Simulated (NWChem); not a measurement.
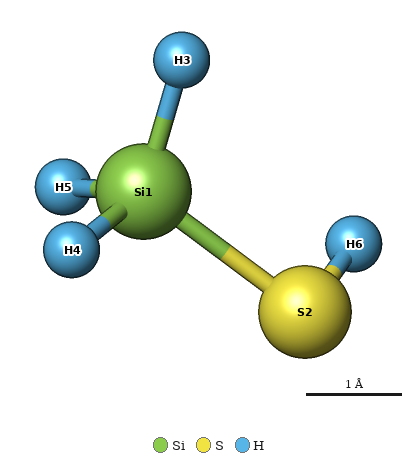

*The structure (ball-and-stick view, seen at a tilt; atoms are numbered from 1 in the order of the input).*

Bond lengths as drawn: H–S 1.34 Å, H–Si 1.48 Å and S–Si 2.14 Å.

## Run report: SiH₄S, single-point calculation

- system: SiH₄S
- method: PBE/def2-TZVP, RKS, dispersion D2 (NWChem 7.3.0)

## Input
```
start h4ssi
title "H4SSi"
memory stack 880 mb heap 220 mb global 1100 mb

geometry units atomic noautosym nocenter noautoz
  Si -7.11493224 -2.62110683  6.71283632
  S  -8.35035959 -2.51269324 10.55640697
  H  -4.36604214 -3.15308363  6.52471408
  H  -7.66469137 -0.06443966  5.70988307
  H  -8.51251699 -4.55221795  5.23234928
  H  -7.69961351 -4.91606582 11.05417973
end

basis spherical bse
  * library def2-TZVP
end

dft
  xc xpbe96 cpbe96
  disp vdw 2
  grid fine
  convergence energy 1e-08
  maxiter 100
  mulliken
  noprint "final vectors analysis"
end

task dft energy
```

Hardware: 1 thread of Intel Xeon (Sapphire Rapids), 16 GiB of memory available, shared host.

Launch command:
```bash
nwchem h4ssi.nw > h4ssi.out
```

## The program's output
```
Northwest Computational Chemistry Package (NWChem) 7.3.0
             --------------------------------------------------------

           Job information
           ---------------

    nwchem branch   = 7.3.0
    use scalapack   = T
    input           = h4ssi.nw
    prefix          = h4ssi.
    data base       = ./h4ssi.db
    status          = startup
    nproc           =        1

           Memory information
           ------------------

    heap     =     28835834 doubles =      220.0 Mbytes
    stack    =    115343359 doubles =      880.0 Mbytes
    global   =    144179200 doubles =     1100.0 Mbytes (distinct from heap & stack)
    total    =    288358393 doubles =     2200.0 Mbytes
    verify   = yes
    hardfail = no

           Directory information
           ---------------------

  0 permanent = .
  0 scratch   = .

                                NWChem Input Module
                                -------------------

                                       H4SSi
                                       -----

                             Geometry "geometry" -> ""
                             -------------------------

 Output coordinates in a.u. (scale by  1.000000000 to convert to a.u.)

  No.       Tag          Charge          X              Y              Z
 ---- ---------------- ---------- -------------- -------------- --------------
    1 Si                  14.0000    -7.11493224    -2.62110683     6.71283632
    2 S                   16.0000    -8.35035959    -2.51269324    10.55640697
    3 H                    1.0000    -4.36604214    -3.15308363     6.52471408
    4 H                    1.0000    -7.66469137    -0.06443966     5.70988307
    5 H                    1.0000    -8.51251699    -4.55221795     5.23234928
    6 H                    1.0000    -7.69961351    -4.91606582    11.05417973

      Atomic Mass
      -----------

      Si                27.976930
      S                 31.972070
      H                  1.007825

 Effective nuclear repulsion energy (a.u.)      89.2385015077

            Nuclear Dipole moment (a.u.)
            ----------------------------
        X                 Y               Z
 ---------------- ---------------- ----------------
  -261.4576688100   -89.5843945200   291.4033461600

            XYZ format geometry
            -------------------
     6
 geometry
 Si                   -3.76506027    -1.38703010     3.55228026
 S                    -4.41882032    -1.32966010     5.58621040
 H                    -2.31041017    -1.66854012     3.45273025
 H                    -4.05598029    -0.03410000     3.02154022
 H                    -4.50463032    -2.40893017     2.76884020
 H                    -4.07446030    -2.60147019     5.84962042

 ==============================================================================
                                internuclear distances
 ------------------------------------------------------------------------------
       center one      |      center two      | atomic units |       a.u.
 ------------------------------------------------------------------------------
    2 S                |   1 Si               |     4.03870  |     4.03870
    3 H                |   1 Si               |     2.80620  |     2.80620
    4 H                |   1 Si               |     2.80084  |     2.80084
    5 H                |   1 Si               |     2.80611  |     2.80611
    6 H                |   2 S                |     2.53918  |     2.53918
 ------------------------------------------------------------------------------
                         number of included internuclear distances:          5
 ==============================================================================

 ==============================================================================
                                 internuclear angles
 ------------------------------------------------------------------------------
        center 1       |       center 2       |       center 3       |  degrees
 ------------------------------------------------------------------------------
    2 S                |   1 Si               |   3 H                |   111.63
    2 S                |   1 Si               |   4 H                |   104.85
    2 S                |   1 Si               |   5 H                |   111.61
    3 H                |   1 Si               |   4 H                |   109.96
    3 H                |   1 Si               |   5 H                |   108.79
    4 H                |   1 Si               |   5 H                |   109.97
    1 Si               |   2 S                |   6 H                |    94.75
 ------------------------------------------------------------------------------
                            number of included internuclear angles:          7
 ==============================================================================

 Summary of "ao basis" -> "" (spherical)
 ------------------------------------------------------------------------------
       Tag                 Description            Shells   Functions and Types
 ---------------- ------------------------------  ------  ---------------------
 *                         def2-TZVP                  on all atoms

  pbe96 is a nonlocal functional; adding pw91lda local functional.

                                 NWChem DFT Module
                                 -----------------

                                       H4SSi

                      Basis "ao basis" -> "ao basis" (spherical)
                      -----
  [basis functions not shown]

 Summary of "ao basis" -> "ao basis" (spherical)
 ------------------------------------------------------------------------------
       Tag                 Description            Shells   Functions and Types
 ---------------- ------------------------------  ------  ---------------------
 Si                        def2-TZVP                13       37   5s5p2d1f
 S                         def2-TZVP                13       37   5s5p2d1f
 H                         def2-TZVP                 4        6   3s1p

 Summary of "ao basis" -> "ao basis" (spherical)
 ------------------------------------------------------------------------------
       Tag                 Description            Shells   Functions and Types
 ---------------- ------------------------------  ------  ---------------------
 Si                        def2-TZVP                13       37   5s5p2d1f
 S                         def2-TZVP                13       37   5s5p2d1f
 H                         def2-TZVP                 4        6   3s1p

  Caching 1-el integrals
  itol2e modified to match energy
  convergence criterion.
  tol_rho modified to match energy
  convergence criterion.

            General Information
            -------------------
          SCF calculation type: DFT
          Wavefunction type:  closed shell.
          No. of atoms     :     6
          No. of electrons :    34
           Alpha electrons :    17
            Beta electrons :    17
          Charge           :     0
          Spin multiplicity:     1
          Use of symmetry is: off; symmetry adaption is: off
          Maximum number of iterations: 100
          AO basis - number of functions:    98
                     number of shells:    42
          Convergence on energy requested:  1.00D-08
          Convergence on density requested:  1.00D-05
          Convergence on gradient requested:  5.00D-04

              XC Information
              --------------
          PerdewBurkeErnzerhof Exchange Functional  1.000
            Perdew 1991 LDA Correlation Functional  1.000 local
           PerdewBurkeErnz. Correlation Functional  1.000 non-local

             Grid Information
             ----------------
          Grid used for XC integration:  fine
          Radial quadrature: Mura-Knowles
          Angular quadrature: Lebedev.
          Tag              B.-S. Rad. Rad. Pts. Rad. Cut. Ang. Pts.
          ---              ---------- --------- --------- ---------
          Si                  1.10      123          10.0       770
          S                   1.00      123          10.0       770
          H                   0.35       60          11.0       590
          Grid pruning is: on
          Number of quadrature shells:   486
          Spatial weights used:  Erf1

          Convergence Information
          -----------------------
          Convergence aids based upon iterative change in
          total energy or number of iterations.
          Levelshifting, if invoked, occurs when the
          HOMO/LUMO gap drops below (HL_TOL):  1.00D-02
          DIIS, if invoked, will attempt to extrapolate
          using up to (NFOCK): 10 stored Fock matrices.

                    Damping( 0%)  Levelshifting(0.5)       DIIS
                  --------------- ------------------- ---------------
          dE  on:    start            ASAP                start
          dE off:    2 iters        100 iters           100 iters

      Screening Tolerance Information
      -------------------------------
          Density screening/tol_rho:  1.00D-11
          AO Gaussian exp screening on grid/accAOfunc:  18
          CD Gaussian exp screening on grid/accCDfunc:  20
          XC Gaussian exp screening on grid/accXCfunc:  20
          Schwarz screening/accCoul:  1.00D-09

      Dispersion Parameters
      ---------------------

          s6 scale factor :        0.750000000000
              vdW contrib :       -0.002003933708

      Superposition of Atomic Density Guess
      -------------------------------------

 Sum of atomic energies:        -688.31414864

      Non-variational initial energy
      ------------------------------

 Total energy =    -688.857305
 1-e energy   =   -1129.325354
 2-e energy   =     351.229548
 HOMO         =      -0.315201
 LUMO         =       0.046891

   Time after variat. SCF:      0.3

     ---------------------------------------------
      Total Density - Mulliken Population Analysis
     ---------------------------------------------

    Atom       Charge   Shell Charges
 -----------   ------   -------------------------------------------------------
    1 Si  14    13.61   2.00  0.59  1.39  0.87  0.45  4.11  1.73  0.50  1.29  0.46  0.09  0.12  0.02
    2 S   16    16.51   2.01  0.49  1.48  1.07  0.78  4.18  1.69  0.92  2.52  1.32  0.02  0.04  0.00
    3 H    1     1.05   0.23  0.55  0.27  0.01
    4 H    1     1.05   0.23  0.55  0.26  0.01
    5 H    1     1.05   0.23  0.55  0.27  0.01
    6 H    1     0.74   0.19  0.40  0.12  0.02
   Time prior to 1st pass:      0.3

 Grid_pts file          = ./h4ssi.gridpts.0
 Record size in doubles =  12289        No. of grid_pts per rec  =   3070
 Max. records in memory =    135        Max. recs in file   = *********

           Memory utilization after 1st SCF pass:
           Heap Space remaining (MW):        0.00                  80
          Stack Space remaining (MW):      115.34           115342684

   convergence    iter        energy       DeltaE   RMS-Dens  Diis-err    time
 ---------------- ----- ----------------- --------- --------- ---------  ------
 d= 0,ls=0.0,diis     1   -689.7610822846 -7.79D+02  5.32D-03  9.24D-01     1.7
 d= 0,ls=0.0,diis     2   -689.7691394455 -8.06D-03  5.32D-03  1.64D-01     3.0
 d= 0,ls=0.0,diis     3   -689.7677151216  1.42D-03  2.73D-03  1.83D-01     4.4
 d= 0,ls=0.0,diis     4   -689.7966232903 -2.89D-02  3.78D-04  1.20D-03     5.8
 d= 0,ls=0.0,diis     5   -689.7967901489 -1.67D-04  9.28D-05  1.79D-04     7.1
  Resetting Diis
 d= 0,ls=0.0,diis     6   -689.7968137337 -2.36D-05  2.18D-05  4.78D-06     8.5
 d= 0,ls=0.0,diis     7   -689.7968145122 -7.79D-07  1.40D-05  9.25D-07     9.9
 d= 0,ls=0.0,diis     8   -689.7968143642  1.48D-07  8.57D-06  1.72D-06    11.3
 d= 0,ls=0.0,diis     9   -689.7968146520 -2.88D-07  7.03D-07  1.32D-08    12.6
 d= 0,ls=0.0,diis    10   -689.7968146537 -1.70D-09  9.78D-08  1.83D-10    13.9

         Total DFT energy =     -689.796814653699
      One electron energy =    -1131.425365556611
           Coulomb energy =      400.141662218297
    Exchange-Corr. energy =      -47.749608889421
 Nuclear repulsion energy =       89.238501507745

    Dispersion correction =       -0.002003933708

 Numeric. integr. density =       33.999999960848

     Total iterative time =     13.6s

     ---------------------------------------------
      Total Density - Mulliken Population Analysis
     ---------------------------------------------

    Atom       Charge   Shell Charges
 -----------   ------   -------------------------------------------------------
    1 Si  14    13.83   2.00  0.57  1.40  0.94  0.40  4.13  1.68  0.62  1.42  0.38  0.12  0.15  0.02
    2 S   16    16.29   2.01  0.47  1.49  1.11  0.75  4.19  1.66  0.95  2.39  1.18  0.02  0.05  0.01
    3 H    1     1.01   0.25  0.53  0.23  0.01
    4 H    1     1.01   0.25  0.53  0.22  0.01
    5 H    1     1.01   0.25  0.53  0.23  0.01
    6 H    1     0.84   0.24  0.46  0.11  0.02

     -------------------------------------------
      Total Density - Lowdin Population Analysis
     -------------------------------------------

    Atom       Charge   Shell Charges
 -----------   ------   -------------------------------------------------------
    1 Si  14    14.05   2.00  0.83  1.10  0.59  0.37  3.85  1.87  0.72  1.30  0.74  0.12  0.48  0.09
    2 S   16    15.88   1.99  0.84  1.13  0.83  0.64  3.91  1.88  1.07  2.07  1.38  0.02  0.10  0.01
    3 H    1     1.04   0.25  0.47  0.30  0.03
    4 H    1     1.03   0.24  0.47  0.29  0.03
    5 H    1     1.04   0.25  0.47  0.30  0.03
    6 H    1     0.95   0.24  0.42  0.21  0.08

 center of mass
 --------------
 x =  -7.72888072 y =  -2.60160706 z =   8.65983808

 moments of inertia (a.u.)
 ------------------
         268.330959176411           2.334292458626          75.776780986809
           2.334292458626         286.955438391322          -1.250295526515
          75.776780986809          -1.250295526515          51.206051428923

     Multipole analysis of the density
     ---------------------------------

     L   x y z        total         alpha         beta         nuclear
     -   - - -        -----         -----         ----         -------
     0   0 0 0     -0.000000    -17.000000    -17.000000     34.000000

     1   1 0 0      0.156520    130.807094    130.807094   -261.457669
     1   0 1 0     -0.305701     44.639347     44.639347    -89.584395
     1   0 0 1     -0.173156   -145.788251   -145.788251    291.403346

     2   2 0 0    -25.030678  -1029.477613  -1029.477613   2033.924547
     2   1 1 0      1.559364   -343.049960   -343.049960    687.659284
     2   1 0 1      2.694907   1141.827957   1141.827957  -2280.961006
     2   0 2 0    -18.783659   -135.410495   -135.410495    252.037332
     2   0 1 1     -3.474282    383.179777    383.179777   -769.833836
     2   0 0 2    -24.371466  -1331.496271  -1331.496271   2638.621077

 Task  times  cpu:       13.9s     wall:       13.9s
 Total times  cpu:       14.0s     wall:       14.0s
```

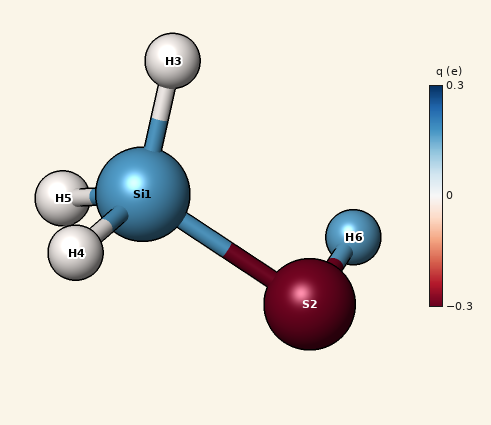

*Mulliken charges, as the colour of each atom (ball-and-stick view, seen at a tilt; atoms are numbered from 1 in the order of the input).*

By element: Si +0.17, S −0.29 and H −0.01 to +0.16 e.

## Key numbers

| quantity | value |
| --- | --- |
| outcome | converged |
| total energy | −689.796815 hartree |
| dispersion energy | −0.002004 hartree |
| basis functions | 98 |
| dipole moment | 0.98 D |
| wall time | 15 s |
| peak memory | 0.12 GiB |
